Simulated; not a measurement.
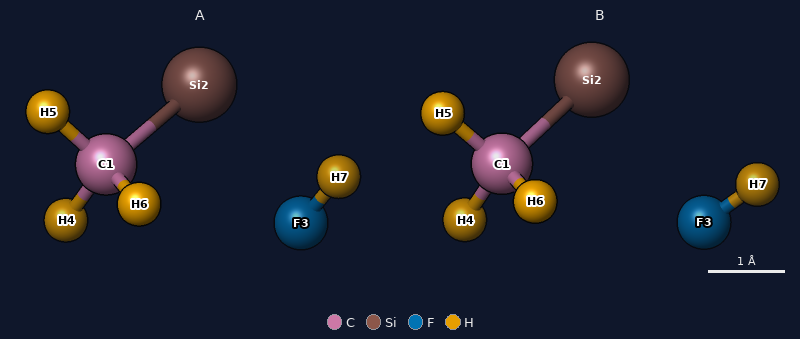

Two geometries of CH4FSi (multiplicity 2), drawn at one scale. One is the start of a relaxation, the other its converged end. Style: ball-and-stick. Shown at a tilt.

Computed with UKS PBE0-D4/def2-TZVP. Set-up: force threshold 0.005 eV/Å; at most 200 steps.

Which of the two is the end point?

Answer. Structure B is the relaxed one. The atom that moves furthest after the best rigid fit is H7 (0.31 Å). Largest moves by element: H 0.31 Å, Si 0.13 Å, F 0.08 Å, C 0.06 Å. Some distances before and after: Si2–F3 2.305 → 2.434 Å, F3–H7 0.962 → 0.928 Å, C1–Si2 1.916 → 1.894 Å, C1–H4 1.112 → 1.094 Å. The energy falls by 1.29 kcal/mol in 12 accepted moves (15 points after the start). The largest force component goes from 0.61 to 0.0039 eV/Å. The line search rejected the trial steps at points 4, 8, 12 of the run, counted from 0. The forces were under the threshold at step 13 (counted from 0), but the run went on from there.

Limits of the set-up: the start holds two separate molecules, 2.2 Å apart at their closest, whose relative position is a soft coordinate.

The PBE0-D4/def2-TZVP run behind this (7 atoms in its input) took 53 s of wall time on 2 threads of Arm Neoverse V1. Command: `dft run in.yaml --threads 2 --pin off --events-out ev --progress --plain --max-ram 4352MiB`. The host was shared, and the program was a development build.
